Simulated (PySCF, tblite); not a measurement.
# Si2AsH7: dynamics, then NMR shifts and electronic excitations on frames, part 2 of 2

tblite 0.8.0 and PySCF 2.14.0. Atoms count from 0. Earlier steps stand in the parts before.

## Step 9: NMR shieldings: 800 fs, PBE0/pcSseg-1

The job: settings as JSON, then the geometry in Å.

```
{"job": {"kind": "nmr", "xc": "PBE0", "basis": "pcSseg-1", "pop": false}, "charge": 0, "multiplicity": 1}
Si    -1.848400    -0.643800     0.048900
As    -0.729800     1.273700     0.584600
Si     1.452300     0.764900     0.797700
H     -1.135000    -1.384800    -1.018600
H     -1.929100    -1.542000     1.204400
H     -3.170800    -0.555800    -0.659800
H     -0.678800     1.646400    -0.887600
H      1.611200    -0.699200     0.708400
H      2.436200     1.385100    -0.018000
H      1.750700     1.097900     2.231000
```

With the program's defaults for keys left out, this is: GIAO PBE0/pcSseg-1 NMR shielding, non-relativistic, gas phase.

Output:

```text
coarse grid: 37464 points
cycle   1  E = -2818.2542064576  dE = -8.843e-01  |g| = 6.666e-01  |ddm| = 2.902e+00
cycle   2  E = -2818.2618082030  dE = -7.602e-03  |g| = 4.334e-01  |ddm| = 3.498e-01
cycle   3  E = -2818.2716285249  dE = -9.820e-03  |g| = 7.937e-02  |ddm| = 2.457e-01
cycle   4  E = -2818.2721518153  dE = -5.233e-04  |g| = 1.515e-02  |ddm| = 8.985e-02
cycle   5  E = -2818.2722129583  dE = -6.114e-05  |g| = 1.800e-03  |ddm| = 2.574e-02
cycle   6  E = -2818.2722142359  dE = -1.278e-06  |g| = 4.741e-04  |ddm| = 3.566e-03
final grid: 74536 points
cycle   7  E = -2818.2721958999  dE = -4.225e-08  |g| = 4.129e-04  |ddm| = 1.678e-03
cycle   8  E = -2818.2721959078  dE = -7.894e-09  |g| = 3.890e-04  |ddm| = 1.170e-03
cycle   9  E = -2818.2721959694  dE = -6.159e-08  |g| = 3.580e-05  |ddm| = 5.704e-04
cycle  10  E = -2818.2721959697  dE = -2.851e-10  |g| = 5.951e-06  |ddm| = 4.868e-05
converged SCF energy = -2818.2721959697

GIAO shielding tensors (ppm)
atom      isotropic    diamagn.    paramagn.     s11        s22        s33       span
  0 Si     432.162     879.898    -447.736    367.577    437.315    491.593    124.016
  1 As    2118.464    2879.693    -761.229   1960.575   2041.196   2353.620    393.045
  2 Si     440.437     880.084    -439.647    411.923    431.458    477.930     66.007
  3 H       27.210      29.360      -2.150     22.642     25.515     33.473     10.831
  4 H       27.731      28.819      -1.088     23.637     25.010     34.545     10.907
  5 H       26.966      27.770      -0.804     23.232     24.356     33.311     10.079
  6 H       30.233      29.767       0.465     21.608     25.283     43.808     22.200
  7 H       27.391      28.907      -1.516     22.688     25.948     33.537     10.849
  8 H       28.160      29.060      -0.900     24.094     25.506     34.880     10.786
  9 H       27.270      28.226      -0.956     22.695     25.241     33.874     11.179
```

Run time: 6.7 s. Hardware: 1 thread of Arm Neoverse V2, shared host; peak memory 0.7 GiB.

Key values: δ Si0 -83.0, Si2 -91.3, As1 -130, H5 4.75, H3 4.51 ppm.

## Step 10: TDDFT and polarisability: 800 fs, PBE0/def2-SVPD

Same as in step 9 but for these lines:

```diff
@@ -1,2 +1,2 @@
-{"job": {"kind": "nmr", "xc": "PBE0", "basis": "pcSseg-1", "pop": false}, "charge": 0, "multiplicity": 1}
+{"job": {"kind": "uv", "xc": "PBE0", "basis": "def2-SVPD", "nstates": 5, "ntriplets": 0}, "charge": 0, "multiplicity": 1}
 Si    -1.848400    -0.643800     0.048900
```

Level: TDDFT PBE0/def2-SVPD, vertical, gas phase, core orbitals frozen in the response.

Output:

```text
coarse grid: 37464 points
cycle   1  E = -2818.0663529313  dE = -7.943e-01  |g| = 1.993e-01  |ddm| = 3.428e+00
cycle   2  E = -2818.0720598793  dE = -5.707e-03  |g| = 1.098e-01  |ddm| = 4.958e-01
cycle   3  E = -2818.0741039608  dE = -2.044e-03  |g| = 1.514e-02  |ddm| = 1.656e-01
cycle   4  E = -2818.0741781088  dE = -7.415e-05  |g| = 6.423e-03  |ddm| = 4.283e-02
cycle   5  E = -2818.0741939513  dE = -1.584e-05  |g| = 1.514e-03  |ddm| = 1.418e-02
cycle   6  E = -2818.0741944191  dE = -4.678e-07  |g| = 3.249e-04  |ddm| = 3.902e-03
final grid: 74536 points
cycle   7  E = -2818.0741502024  dE = -5.211e-08  |g| = 3.492e-04  |ddm| = 3.653e-03
cycle   8  E = -2818.0741501993  dE =  3.051e-09  |g| = 4.037e-04  |ddm| = 1.279e-03
cycle   9  E = -2818.0741502269  dE = -2.762e-08  |g| = 1.734e-05  |ddm| = 6.195e-04
cycle  10  E = -2818.0741502270  dE = -1.160e-10  |g| = 3.809e-06  |ddm| = 4.670e-05
converged SCF energy = -2818.0741502270

Static polarisability (au): isotropic 91.512, principal 75.897 85.065 113.574

Singlet excitations
state   eV       nm        f      main configurations
  1   4.8222    257.1   0.01274   H->L 0.99
  2   5.7220    216.7   0.02808   H->L+1 0.96
  3   6.1371    202.0   0.05867   H->L+2 0.87, H-1->L 0.08
  4   6.5142    190.3   0.00126   H->L+3 0.93
  5   6.8659    180.6   0.01445   H->L+4 0.92
```

It took 7.7 s on 1 thread of Arm Neoverse V2, shared host; peak memory 0.66 GiB.

Key values: HOMO -7.09 eV, LUMO -0.93 eV; lowest singlet 4.82 eV.

## Step 11: Shielding tensors: 1000 fs, PBE0/pcSseg-1

The job: settings as JSON, then the geometry in Å.

```
{"job": {"kind": "nmr", "xc": "PBE0", "basis": "pcSseg-1", "pop": false}, "charge": 0, "multiplicity": 1}
Si    -2.111800    -0.359000    -0.309900
As    -1.103600     1.555700     0.556700
Si     1.037500     0.848400     0.707000
H     -1.274600    -1.518400     0.104800
H     -3.491900    -0.455100     0.277700
H     -2.191400    -0.367700    -1.831400
H     -0.970100     2.243800    -0.887300
H      1.876200     1.698400    -0.151100
H      1.482300     1.222700     2.109900
H      1.192700    -0.650800     0.491800
```

Method: GIAO PBE0/pcSseg-1 NMR shielding, non-relativistic, gas phase.

Output:

```text
coarse grid: 37464 points
cycle   1  E = -2818.2618530282  dE = -1.005e+00  |g| = 6.636e-01  |ddm| = 2.871e+00
cycle   2  E = -2818.2695035649  dE = -7.651e-03  |g| = 4.206e-01  |ddm| = 3.575e-01
cycle   3  E = -2818.2793248679  dE = -9.821e-03  |g| = 6.959e-02  |ddm| = 2.277e-01
cycle   4  E = -2818.2796964637  dE = -3.716e-04  |g| = 1.358e-02  |ddm| = 7.147e-02
cycle   5  E = -2818.2797452512  dE = -4.879e-05  |g| = 2.016e-03  |ddm| = 2.424e-02
cycle   6  E = -2818.2797468620  dE = -1.611e-06  |g| = 5.638e-04  |ddm| = 4.046e-03
final grid: 74536 points
cycle   7  E = -2818.2797522052  dE = -3.649e-08  |g| = 5.192e-04  |ddm| = 1.819e-03
cycle   8  E = -2818.2797522077  dE = -2.461e-09  |g| = 5.240e-04  |ddm| = 1.456e-03
cycle   9  E = -2818.2797523083  dE = -1.006e-07  |g| = 5.355e-05  |ddm| = 7.365e-04
cycle  10  E = -2818.2797523089  dE = -5.953e-10  |g| = 6.671e-06  |ddm| = 7.077e-05
converged SCF energy = -2818.2797523089

GIAO shielding tensors (ppm)
atom      isotropic    diamagn.    paramagn.     s11        s22        s33       span
  0 Si     412.906     878.883    -465.976    367.958    409.776    460.985     93.027
  1 As    2074.336    2880.000    -805.664   1903.306   1995.971   2323.731    420.425
  2 Si     420.367     879.266    -458.899    365.736    424.478    470.887    105.151
  3 H       27.227      28.608      -1.381     23.173     26.010     32.500      9.328
  4 H       26.801      27.644      -0.844     22.413     24.673     33.315     10.902
  5 H       26.458      27.687      -1.229     22.434     24.466     32.475     10.040
  6 H       28.585      28.272       0.313     21.025     23.951     40.780     19.755
  7 H       27.014      28.550      -1.536     22.712     24.819     33.510     10.798
  8 H       26.781      27.787      -1.006     22.338     24.946     33.059     10.722
  9 H       26.745      27.974      -1.229     22.574     25.445     32.217      9.643
```

Run time: 6.9 s. Hardware: 1 thread of Arm Neoverse V2, shared host; peak memory 0.7 GiB.

In short: δ Si0 -63.7, Si2 -71.2, As1 -86, H5 5.26, H9 4.97 ppm.

## Step 12: TDDFT and polarisability: 1000 fs, PBE0/def2-SVPD

Same as in step 11 but for these lines:

```diff
@@ -1,2 +1,2 @@
-{"job": {"kind": "nmr", "xc": "PBE0", "basis": "pcSseg-1", "pop": false}, "charge": 0, "multiplicity": 1}
+{"job": {"kind": "uv", "xc": "PBE0", "basis": "def2-SVPD", "nstates": 5, "ntriplets": 0}, "charge": 0, "multiplicity": 1}
 Si    -2.111800    -0.359000    -0.309900
```

Level: TDDFT PBE0/def2-SVPD, vertical, gas phase, core orbitals frozen in the response.

Output:

```text
coarse grid: 37464 points
cycle   1  E = -2818.0743087128  dE = -9.159e-01  |g| = 1.977e-01  |ddm| = 3.305e+00
cycle   2  E = -2818.0785460357  dE = -4.237e-03  |g| = 1.181e-01  |ddm| = 5.465e-01
cycle   3  E = -2818.0820991990  dE = -3.553e-03  |g| = 2.901e-02  |ddm| = 2.337e-01
cycle   4  E = -2818.0824205198  dE = -3.213e-04  |g| = 1.020e-02  |ddm| = 6.942e-02
cycle   5  E = -2818.0824381764  dE = -1.766e-05  |g| = 1.411e-03  |ddm| = 1.831e-02
cycle   6  E = -2818.0824386479  dE = -4.716e-07  |g| = 3.487e-04  |ddm| = 4.170e-03
final grid: 74536 points
cycle   7  E = -2818.0824145639  dE = -3.919e-08  |g| = 3.672e-04  |ddm| = 3.078e-03
cycle   8  E = -2818.0824145639  dE = -1.182e-11  |g| = 4.094e-04  |ddm| = 1.512e-03
cycle   9  E = -2818.0824146037  dE = -3.986e-08  |g| = 2.821e-05  |ddm| = 7.070e-04
cycle  10  E = -2818.0824146040  dE = -2.528e-10  |g| = 4.108e-06  |ddm| = 5.667e-05
converged SCF energy = -2818.0824146040

Static polarisability (au): isotropic 93.637, principal 78.647 89.615 112.648

Singlet excitations
state   eV       nm        f      main configurations
  1   5.1025    243.0   0.00744   H->L 0.98
  2   5.8214    213.0   0.04785   H->L+1 0.97
  3   6.1260    202.4   0.03876   H->L+2 0.82, H-1->L 0.10
  4   6.3256    196.0   0.03681   H->L+3 0.94
  5   6.5007    190.7   0.03120   H-1->L 0.84
```

It took 7.7 s on 1 thread of Arm Neoverse V2, shared host; peak memory 0.66 GiB.

This run: HOMO -7.21 eV, LUMO -0.82 eV; lowest singlet 5.10 eV.

## Step 13: Comparing the runs: NMR shifts

Shifts (ppm) of some atoms, chosen among heavy atoms and hydrogens apart, with basis size and wall time:

```csv
frame,H9,H8,H4,H6,Si0,Si2,As1,functions,time
250 fs,4.23,4.17,3.88,1.39,-76.8,-82.0,-117,124,6.3 s
425 fs,4.13,4.66,3.72,1.81,-92.4,-83.8,-112,124,6.6 s
625 fs,4.01,4.38,4.35,1.01,-75.4,-83.2,-155,124,6 s
800 fs,4.45,3.56,3.99,1.48,-83.0,-91.3,-130,124,6.7 s
1000 fs,4.97,4.94,4.92,3.13,-63.7,-71.2,-86,124,6.9 s
```

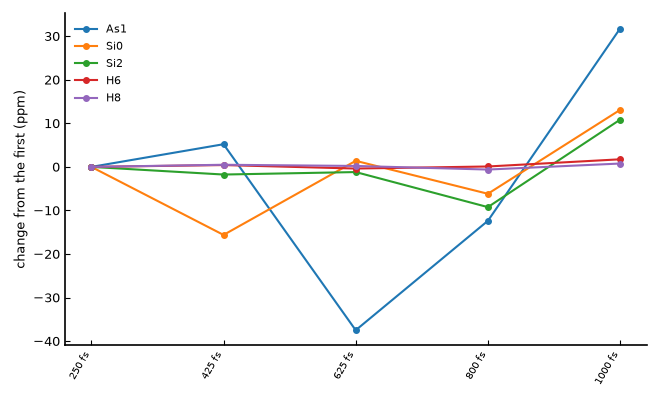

How five of the tabulated atoms move from run to run.

## Step 14: Run by run: electronic excitations

Excitations and ground-state properties, with basis size and wall time:

```csv
frame,lowest singlet (eV),brightest (eV),f,gap (eV),α (Å³),μ (D),functions,time
250 fs,5.75,5.97,0.070,7.03,13.54,0.33,142,8.3 s
425 fs,5.34,6.13,0.044,6.63,13.69,0.45,142,7.7 s
625 fs,5.41,6.02,0.045,6.64,13.79,1.01,142,7.2 s
800 fs,4.82,6.14,0.059,6.16,13.56,0.49,142,7.7 s
1000 fs,5.10,5.82,0.048,6.39,13.88,0.59,142,7.7 s
```

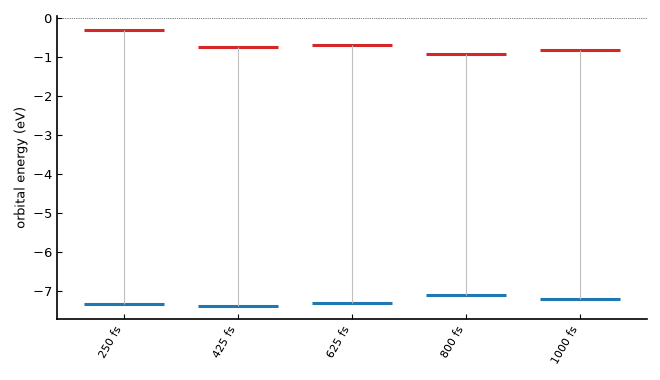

HOMO (blue) and LUMO (red) run by run.

## Step 15: What came out

This closing draws on all 2 parts.

```
                                        quantity                                         value
                                      thermostat                                         300 K
                   mean temperature, second half                                         244 K
         mean potential energy above the minimum                                       0.27 eV
   1H shifts against TMS (PBE0/pcSseg-1, 250 fs)  4.71, 4.56, 4.23, 4.17, 3.90, 3.88, 1.39 ppm
 29Si shifts against TMS (PBE0/pcSseg-1, 250 fs)                              -76.8, -82.0 ppm
75As shifts against AsH3 (PBE0/pcSseg-1, 250 fs)                                      -117 ppm
         lowest singlet (PBE0/def2-SVPD, 250 fs)                   5.75 eV (216 nm), f = 0.005
        brightest single state of those computed                   state 2, 5.97 eV, f = 0.070
                       range of the shift of As1                               -155 to -86 ppm
                     range of the lowest singlet                               4.82 to 5.75 eV
```

What this shows: In the second half the potential energy averages 0.27 eV above the minimum; equipartition over 24 harmonic modes at 300 K would give 0.31 eV. With 10 atoms the temperature swings widely (140 to 361 K). Shifts at one fixed geometry are not the observed spectrum, which averages over the motion. In the first frame run (250 fs): The widest tensor belongs to As1: span 428 ppm, with a paramagnetic part of -774 ppm. The lowest singlet, at 5.75 eV, is HOMO→LUMO 0.96 and is weak; of the 5 states computed, the strongest absorption comes from state 2 at 5.97 eV. Across the 5 runs the shift of As1 moves most, between -155 (625 fs) and -86 ppm (1000 fs). The lowest singlet runs from 4.82 eV (800 fs) to 5.75 eV (250 fs), while the orbital gap spans 6.16 to 7.03 eV. The lowest state need not be the same one in every run. Spin-orbit coupling is left out, which matters for shieldings and couplings at and beside the heavy atoms.
